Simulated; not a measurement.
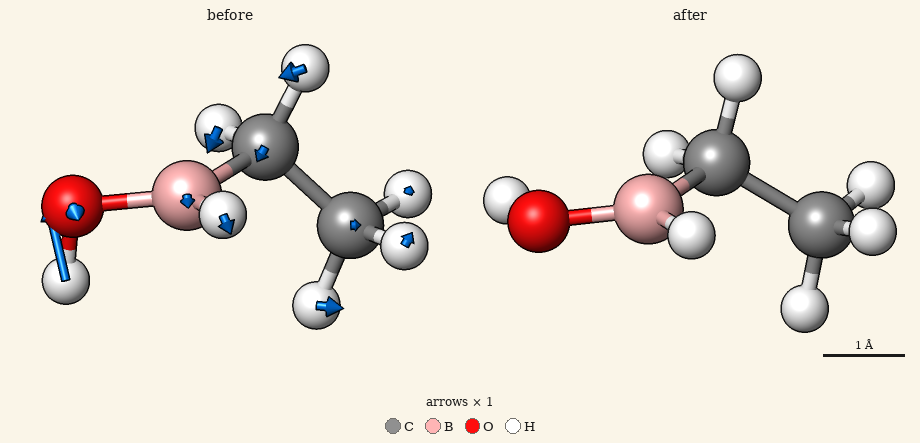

The structure of C2H7BO (coarse preliminary run) before (left) and after (right) a relaxation, at one scale. The blue arrows give the displacements, at their true length.

Style: ball-and-stick. Shown at a tilt.

The start comes from a force field.

Level of theory: RKS PBE-D4/def2-SVP. Set-up: force threshold 0.03 eV/Å; at most 200 steps.

Q: What changed between the two?

A: The atom that moves furthest after the best rigid fit is an H atom (1.04 Å). By element the largest moves are H 1.04 Å, O 0.30 Å, C 0.22 Å, B 0.18 Å. Among the contacts that change: C–C 1.465 → 1.538 Å, B–O 1.427 → 1.362 Å, C–H 1.066 → 1.115 Å, H–O 1.023 → 0.977 Å. Bond angles that change, for instance: B–O–H 102.6° → 112.1°, B–C–H 111.0° → 105.1°, C–C–B 109.7° → 114.5°. Among other motions, groups turn about B–O by about 85°. The energy falls by 102.0 kJ/mol in 14 geometry steps. The largest force component goes from 2.7 to 0.02 eV/Å.

Run time: the run behind this (11 atoms in its input) took 29 s on 2 threads (processor not recorded). The program was a development build.
